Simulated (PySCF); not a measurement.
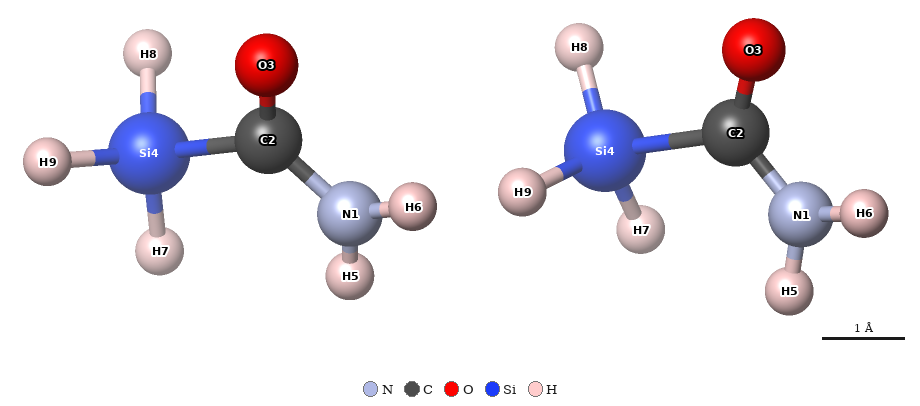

Two geometries of CH$_{5}$NOSi, drawn at one scale. One is the start of a relaxation, the other its converged end. A ball-and-stick model, seen at a tilt.

Theory: PBE0-D3(BJ)/def2-SVP geometry optimisation, gas phase in PySCF. 

Q: Which one is relaxed?

A: The left one is the relaxed one. The start comes from GFN2-xTB. Its atoms were then displaced at random by about 0.03 Å. Over 15 geometry steps the energy falls by 10.5 kcal/mol. O3 moves most after the best rigid fit: 0.48 Å. By element the largest moves are O 0.48 Å, H 0.43 Å, C 0.17 Å, N 0.11 Å, Si 0.11 Å. Among the contacts that change: C2–Si4 2.035 → 1.931 Å, Si4–H8 1.417 → 1.490 Å, N1–C2 1.293 → 1.356 Å, N1–H6 1.072 → 1.015 Å. Among the angles between lasting bonds that change: C2–Si4–H7 104.1° → 112.5°, H5–N1–H6 112.2° → 119.2°, C2–Si4–H9 102.6° → 107.7°. Among other motions, groups turn about C2–Si4 by about 30°. Cost: 35 s on 1 thread of Arm Neoverse V1, with other jobs on the host.
